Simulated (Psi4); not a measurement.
## Run report: C2H3BGeS, interaction calculation (part 2 of 3)

Continued. System: C2H3BGeS, SMILES BC#C.[S+]#[Ge-]. Method: SVWN-RPA/cc-pVDZ, RKS (Psi4 1.11). The geometry comes from this level: GFN2-xTB.

Geometry of the input (Å):
```
B  -1.4824  1.0574  -0.7116
C  -0.6613  -0.1667  -0.4398
C  -0.0092  -1.1576  -0.1921
H  -2.5194  0.9432  -1.2376
H  -1.0846  2.1054  -0.3760
H  0.5021  -2.0636  -0.0093
S  4.2284  -1.3263  2.2955
Ge 3.1074  0.3237  1.8457
```

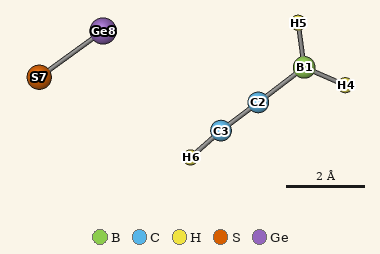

Figure 1. The structure as given in the input (ball-and-stick view, seen on its broad side; atoms are numbered from 1 in the order of the input). Sticks mark near contacts.

### Log, continued
```
       Center              X                  Y                   Z               Mass
    ------------   -----------------  -----------------  -----------------  -----------------
         B           -2.801386700162     1.998271994104    -1.344653521831    11.009305360000
         C           -1.249656989504    -0.314998447853    -0.831082652715    12.000000000000
         C           -0.017347685832    -2.187528065569    -0.362959696917    12.000000000000
         H           -4.761013795001     1.782446373316    -2.338800641912     1.007825032230
         H           -2.049615852933     3.978610487278    -0.710612612217     1.007825032230
         H            0.948888179376    -3.899657729756    -0.017631144751     1.007825032230
         S            7.990574640670    -2.506287068411     4.337904115511    31.972071174400
         GE           5.872078270464     0.611685449549     3.487829715235    73.921177761000

  Running in c1 symmetry.

  Rotational constants: A =      0.18342  B =      0.00956  C =      0.00909 [cm^-1]
  Rotational constants: A =   5498.75791  B =    286.57814  C =    272.39221 [MHz]
  Nuclear repulsion =  283.398487498716008

  Charge       = 0
  Multiplicity = 1
  Electrons    = 68
  Nalpha       = 34
  Nbeta        = 34

  ==> Primary Basis <==

  Basis Set: CC-PVDZ
    Blend: CC-PVDZ
    Number of shells: 46
    Number of basis functions: 102
    Number of Cartesian functions: 108
    Spherical Harmonics?: true
    Max angular momentum: 2

   => Molecular Quadrature <=

    Radial Scheme          =       TREUTLER
    Pruning Scheme         =           NONE
    Nuclear Scheme         =       TREUTLER

    Blocking Scheme        =         OCTREE
    BS radius alpha        =              1
    Pruning alpha          =              1
    Radial Points          =             75
    Spherical Points       =            302
    Total Points           =         172111
    Total Blocks           =           1358
    Max Points             =            256
    Max Functions          =             99
    Weights Tolerance      =       1.00E-15

  ==> Integral Setup <==

  DFHelper Memory: AOs need 0.055 GiB; user supplied 1.030 GiB.
  SCF_SUBTYPE=INCORE selected. In-core MEM_DF algorithm will be used.
  Using in-core AOs.

  ==> MemDFJK: Density-Fitted J/K Matrices <==

    J tasked:                   Yes
    K tasked:                    No
    wK tasked:                   No
    Memory [MiB]:              1054
    Algorithm:                 Core
    Schwarz Cutoff:           1E-12
    Mask sparsity (%):       6.8627
    Fitting Condition:        1E-10

   => Auxiliary Basis Set <=

  Basis Set: DEF2-UNIVERSAL-JKFIT
    Blend: DEF2-UNIVERSAL-JKFIT
    Number of shells: 191
    Number of basis functions: 673
    Number of Cartesian functions: 853
    Spherical Harmonics?: true
    Max angular momentum: 5

  Cached 100.0% of DFT collocation blocks in 0.088 [GiB].

  Minimum eigenvalue in the overlap matrix is 6.6929722285E-04.
  Reciprocal condition number of the overlap matrix is 1.5476740663E-04.
    Using symmetric orthogonalization.

  ==> Pre-Iterations <==

  SCF Guess: Superposition of Atomic Densities via on-the-fly atomic UHF (no occupation information).

   -------------------------
    Irrep   Nso     Nmo
   -------------------------
     A        102     102
   -------------------------
    Total     102     102
   -------------------------

  ==> Iterations <==

                           Total Energy        Delta E     RMS |[F,P]|

   @DF-RKS iter SAD: -2569.64986899791802   -2.56965e+03   0.00000e+00
   @DF-RKS iter   1: -2572.76024750092984   -3.11038e+00   1.28507e-02 ADIIS/DIIS
   @DF-RKS iter   2: -2571.73109427727877    1.02915e+00   1.96009e-02 ADIIS/DIIS
   @DF-RKS iter   3: -2573.74591710063305   -2.01482e+00   3.24699e-03 ADIIS/DIIS
   @DF-RKS iter   4: -2573.61946045171817    1.26457e-01   5.54745e-03 ADIIS/DIIS
   @DF-RKS iter   5: -2573.80247066478705   -1.83010e-01   1.11306e-03 ADIIS/DIIS
   @DF-RKS iter   6: -2573.80672786549258   -4.25720e-03   7.53460e-04 ADIIS/DIIS
   @DF-RKS iter   7: -2573.81125095129437   -4.52309e-03   1.61578e-04 ADIIS/DIIS
   @DF-RKS iter   8: -2573.81143656778158   -1.85616e-04   2.10041e-05 DIIS
   @DF-RKS iter   9: -2573.81144037281820   -3.80504e-06   3.42454e-06 DIIS
   @DF-RKS iter  10: -2573.81144044728035   -7.44622e-08   1.37893e-06 DIIS
   @DF-RKS iter  11: -2573.81144046385771   -1.65774e-08   1.95005e-07 DIIS
  Energy and wave function converged.

  ==> Post-Iterations <==

   Electrons on quadrature grid:
      Ntotal   =   68.0000091997 ; deviation = 9.200e-06

    Final Occupation by Irrep:
              A
    DOCC [    34 ]
    NA   [    34 ]
    NB   [    34 ]

  @DF-RKS Final Energy: -2573.81144046385771

   => Energetics <=

    Nuclear Repulsion Energy =            283.3984874987160083
    One-Electron Energy =               -4144.7843152714422104
    Two-Electron Energy =                1403.9446295003406249
    DFT Exchange-Correlation Energy =    -116.3702421914718741
    Empirical Dispersion Energy =           0.0000000000000000
    VV10 Nonlocal Energy =                  0.0000000000000000
    Total Energy =                      -2573.8114404638577071

Computation Completed

Properties will be evaluated at   0.000000,   0.000000,   0.000000 [a0]

Properties computed using the SCF density matrix

 Multipole Moments:

 ------------------------------------------------------------------------------------
     Multipole            Electronic (a.u.)      Nuclear  (a.u.)        Total (a.u.)
 ------------------------------------------------------------------------------------

 L = 1.  Multiply by 2.5417464519 to convert [e a0] to [Debye]
 Dipole X            :       -288.6172866          288.2849959           -0.3322907
 Dipole Y            :         23.9659108          -23.6890587            0.2768521
 Dipole Z            :       -164.2274990          164.0624506           -0.1650484
 Magnitude           :                                                    0.4629311

 ------------------------------------------------------------------------------------

	total time  =          5 seconds =       0.08 minutes

    Psi4 run time: 0:00:05.07

    -----------------------------------------------------------------------
                               Psi4 1.11 release

    h
    h
    h

    -----------------------------------------------------------------------

    Memory:     1.5 GiB
    Threads:    1
                ecpint, einsums, f̶o̶r̶t̶e̶, gauxc, gcp, g̶d̶m̶a̶, geometric, g̶p̶u̶_̶d̶f̶c̶c̶,
                i̶n̶t̶e̶g̶r̶a̶t̶o̶r̶x̶x̶, i̶p̶i̶, libefp, m̶d̶i̶, m̶p̶2̶d̶, m̶r̶c̶c̶, ooo,
                o̶p̶e̶n̶f̶e̶r̶m̶i̶o̶n̶p̶s̶i̶4̶, pcmsolver, p̶s̶i̶4̶f̶o̶c̶k̶c̶i̶, p̶s̶i̶x̶a̶s̶,
                p̶y̶e̶i̶n̶s̶u̶m̶s̶, r̶e̶s̶p̶, s̶i̶m̶i̶n̶t̶, s̶n̶s̶m̶p̶2̶,
                v̶2̶r̶d̶m̶_̶c̶a̶s̶s̶c̶f̶

  ==> Geometry <==

    Molecular point group: c1
    Full point group: C1

    Geometry (in Bohr), charge = 0, multiplicity = 1:

       Center              X                  Y                   Z               Mass
    ------------   -----------------  -----------------  -----------------  -----------------
         B           -2.801386700162     1.998271994104    -1.344653521831    11.009305360000
         C           -1.249656989504    -0.314998447853    -0.831082652715    12.000000000000
         C           -0.017347685832    -2.187528065569    -0.362959696917    12.000000000000
         H           -4.761013795001     1.782446373316    -2.338800641912     1.007825032230
         H           -2.049615852933     3.978610487278    -0.710612612217     1.007825032230
         H            0.948888179376    -3.899657729756    -0.017631144751     1.007825032230
      Gh(S)           7.990574640670    -2.506287068411     4.337904115511    31.972071174400
      Gh(GE)          5.872078270464     0.611685449549     3.487829715235    73.921177761000

  Running in c1 symmetry.

  Rotational constants: A =      0.18342  B =      0.00956  C =      0.00909 [cm^-1]
  Rotational constants: A =   5498.75791  B =    286.57814  C =    272.39221 [MHz]
  Nuclear repulsion =   46.898243824965739

  Charge       = 0
  Multiplicity = 1
  Electrons    = 20
  Nalpha       = 10
  Nbeta        = 10

  ==> Iterations <==

                           Total Energy        Delta E     RMS |[F,P]|

   @DF-RKS iter SAD:  -101.49534946664217   -1.01495e+02   0.00000e+00
   @DF-RKS iter   1:  -101.85924869168841   -3.63899e-01   5.99964e-03 ADIIS/DIIS
   @DF-RKS iter   2:  -101.61776012369111    2.41489e-01   8.57203e-03 ADIIS/DIIS
   @DF-RKS iter   3:  -102.06123850191388   -4.43478e-01   3.20296e-03 ADIIS/DIIS
   @DF-RKS iter   4:  -102.11150891952406   -5.02704e-02   1.28838e-03 ADIIS/DIIS
   @DF-RKS iter   5:  -102.12078209986649   -9.27318e-03   3.95455e-04 ADIIS/DIIS
   @DF-RKS iter   6:  -102.12197820157948   -1.19610e-03   5.79113e-05 DIIS
   @DF-RKS iter   7:  -102.12200264558146   -2.44440e-05   7.06230e-06 DIIS
   @DF-RKS iter   8:  -102.12200299506929   -3.49488e-07   9.65861e-07 DIIS
  Energy and wave function converged.

  ==> Post-Iterations <==

   Electrons on quadrature grid:
      Ntotal   =   19.9999982966 ; deviation = -1.703e-06

    Final Occupation by Irrep:
              A
    DOCC [    10 ]
    NA   [    10 ]
    NB   [    10 ]

  @DF-RKS Final Energy:  -102.12200299506929

   => Energetics <=

    Nuclear Repulsion Energy =             46.8982438249657392
    One-Electron Energy =                -229.2173266538933376
    Two-Electron Energy =                  95.4660829510584108
    DFT Exchange-Correlation Energy =     -15.2690031172000928
    Empirical Dispersion Energy =           0.0000000000000000
    VV10 Nonlocal Energy =                  0.0000000000000000
    Total Energy =                       -102.1220029950692947

Computation Completed

Properties will be evaluated at   0.000000,   0.000000,   0.000000 [a0]

Properties computed using the SCF density matrix

 Multipole Moments:

 ------------------------------------------------------------------------------------
     Multipole            Electronic (a.u.)      Nuclear  (a.u.)        Total (a.u.)
 ------------------------------------------------------------------------------------

 L = 1.  Multiply by 2.5417464519 to convert [e a0] to [Debye]
 Dipole X            :         27.6533290          -27.4707030            0.1826260
 Dipole Y            :          2.7967972           -3.1624000           -0.3656028
 Dipole Z            :         17.0106097          -16.9545661            0.0560436
 Magnitude           :                                                    0.4125027

 ------------------------------------------------------------------------------------

	total time  =          4 seconds =       0.07 minutes

    Psi4 run time: 0:00:03.98

    -----------------------------------------------------------------------
                               Psi4 1.11 release

    h
    h
    h

    -----------------------------------------------------------------------

    Memory:     1.5 GiB
    Threads:    1
                ecpint, einsums, f̶o̶r̶t̶e̶, gauxc, gcp, g̶d̶m̶a̶, geometric, g̶p̶u̶_̶d̶f̶c̶c̶,
                i̶n̶t̶e̶g̶r̶a̶t̶o̶r̶x̶x̶, i̶p̶i̶, libefp, m̶d̶i̶, m̶p̶2̶d̶, m̶r̶c̶c̶, ooo,
                o̶p̶e̶n̶f̶e̶r̶m̶i̶o̶n̶p̶s̶i̶4̶, pcmsolver, p̶s̶i̶4̶f̶o̶c̶k̶c̶i̶, p̶s̶i̶x̶a̶s̶,
                p̶y̶e̶i̶n̶s̶u̶m̶s̶, r̶e̶s̶p̶, s̶i̶m̶i̶n̶t̶, s̶n̶s̶m̶p̶2̶,
                v̶2̶r̶d̶m̶_̶c̶a̶s̶s̶c̶f̶

  ==> Geometry <==

    Molecular point group: c1
    Full point group: C1

    Geometry (in Bohr), charge = 0, multiplicity = 1:

       Center              X                  Y                   Z               Mass
    ------------   -----------------  -----------------  -----------------  -----------------
      Gh(B)          -2.801386700162     1.998271994104    -1.344653521831    11.009305360000
      Gh(C)          -1.249656989504    -0.314998447853    -0.831082652715    12.000000000000
      Gh(C)          -0.017347685832    -2.187528065569    -0.362959696917    12.000000000000
      Gh(H)          -4.761013795001     1.782446373316    -2.338800641912     1.007825032230
      Gh(H)          -2.049615852933     3.978610487278    -0.710612612217     1.007825032230
      Gh(H)           0.948888179376    -3.899657729756    -0.017631144751     1.007825032230
         S            7.990574640670    -2.506287068411     4.337904115511    31.972071174400
         GE           5.872078270464     0.611685449549     3.487829715235    73.921177761000

  Running in c1 symmetry.

  Rotational constants: A =      0.18342  B =      0.00956  C =      0.00909 [cm^-1]
  Rotational constants: A =   5498.75791  B =    286.57814  C =    272.39221 [MHz]
  Nuclear repulsion =  132.496701453555630

  Charge       = 0
  Multiplicity = 1
  Electrons    = 48
  Nalpha       = 24
  Nbeta        = 24

  ==> Iterations <==

                           Total Energy        Delta E     RMS |[F,P]|

   @DF-RKS iter SAD: -2468.14988850752297   -2.46815e+03   0.00000e+00
   @DF-RKS iter   1: -2470.90483944192101   -2.75495e+00   1.13122e-02 ADIIS/DIIS
   @DF-RKS iter   2: -2470.14509335373032    7.59746e-01   1.74756e-02 ADIIS/DIIS
   @DF-RKS iter   3: -2471.66662869398306   -1.52154e+00   1.77666e-03 ADIIS/DIIS
   @DF-RKS iter   4: -2471.61015317535885    5.64755e-02   2.96690e-03 ADIIS/DIIS
   @DF-RKS iter   5: -2471.68225940596312   -7.21062e-02   7.13561e-04 ADIIS/DIIS
   @DF-RKS iter   6: -2471.68669457751230   -4.43517e-03   1.90602e-05 DIIS
   @DF-RKS iter   7: -2471.68669532526974   -7.47757e-07   1.54243e-05 DIIS
   @DF-RKS iter   8: -2471.68669699918746   -1.67392e-06   6.39238e-06 DIIS
   @DF-RKS iter   9: -2471.68669736424044   -3.65053e-07   9.00472e-07 DIIS
  Energy and wave function converged.

  ==> Post-Iterations <==

   Electrons on quadrature grid:
      Ntotal   =   48.0000109475 ; deviation = 1.095e-05

    Orbital Energies [Eh]
    ---------------------

    Doubly Occupied:

       1A   -396.397789     2A    -87.734655     3A    -49.170222
       4A    -43.842488     5A    -43.842480     6A    -43.839903
       7A     -7.653414     8A     -6.008757     9A     -5.706082
      10A     -5.705939    11A     -5.705932    12A     -4.244212
      13A     -4.244210    14A     -4.237282    15A     -1.163422
      16A     -1.163395    17A     -1.160258    18A     -1.158770
      19A     -1.158746    20A     -0.658324    21A     -0.441091
      22A     -0.271720    23A     -0.271714    24A     -0.271690

    Virtual:

      25A     -0.136619    26A     -0.136486    27A     -0.000409
      28A      0.074104    29A      0.119426    30A      0.160513
      31A      0.179896    32A      0.200068    33A      0.207807
      34A      0.234805    35A      0.236033    36A      0.251085
      37A      0.297455    38A      0.309274    39A      0.314441
      40A      0.316565    41A      0.333132    42A      0.350364
      43A      0.353858    44A      0.357019    45A      0.368697
      46A      0.444998    47A      0.460939    48A      0.468137
      49A      0.508103    50A      0.536462    51A      0.558732
      52A      0.559624    53A      0.599160    54A      0.628461
      55A      0.656724    56A      0.661723    57A      0.729017
      58A      0.731513    59A      0.811439    60A      1.064350
      61A      1.111778    62A      1.173200    63A      1.277185
      64A      1.280821    65A      1.331053    66A      1.360641
      67A      1.367477    68A      1.505486    69A      1.522925
      70A      1.682617    71A      1.741409    72A      1.749178
      73A      1.869176    74A      1.889810    75A      1.918767
      76A      1.974506    77A      1.991123    78A      2.077021
      79A      2.090847    80A      2.105550    81A      2.110841
      82A      2.198378    83A      2.269924    84A      2.319843
      85A      2.346411    86A      2.393211    87A      2.532499
      88A      2.668619    89A      2.708214    90A      2.985221
      91A      2.999807    92A      3.220523    93A      3.447926
      94A      3.767046    95A      3.848139    96A      4.064004
      97A      4.232137    98A      4.915918    99A      5.921738
     100A     12.318977   101A     18.229815   102A     18.535403

    Final Occupation by Irrep:
              A
    DOCC [    24 ]
    NA   [    24 ]
    NB   [    24 ]

  @DF-RKS Final Energy: -2471.68669736424044

   => Energetics <=

    Nuclear Repulsion Energy =            132.4967014535556302
    One-Electron Energy =               -3707.5967699255470507
    Two-Electron Energy =                1204.5130100547148686
    DFT Exchange-Correlation Energy =    -101.0996389469636512
    Empirical Dispersion Energy =           0.0000000000000000
    VV10 Nonlocal Energy =                  0.0000000000000000
    Total Energy =                      -2471.6866973642404446

Computation Completed

Properties will be evaluated at   0.000000,   0.000000,   0.000000 [a0]

Properties computed using the SCF density matrix

 Multipole Moments:

 ------------------------------------------------------------------------------------
     Multipole            Electronic (a.u.)      Nuclear  (a.u.)        Total (a.u.)
 ------------------------------------------------------------------------------------

 L = 1.  Multiply by 2.5417464519 to convert [e a0] to [Debye]
 Dipole X            :       -316.1582525          315.7556989           -0.4025536
 Dipole Y            :         21.1272567          -20.5266587            0.6005980
 Dipole Z            :       -181.1774998          181.0170167           -0.1604831
 Magnitude           :                                                    0.7406228
```

Run time: the Psi4 run behind this (8 atoms in its input) took 20 s of wall time on one thread of AMD EPYC 9B14 (Zen 4). Command: `psi4 -n 1 input.inp input.out`. The host was shared with other jobs, which can slow a run.
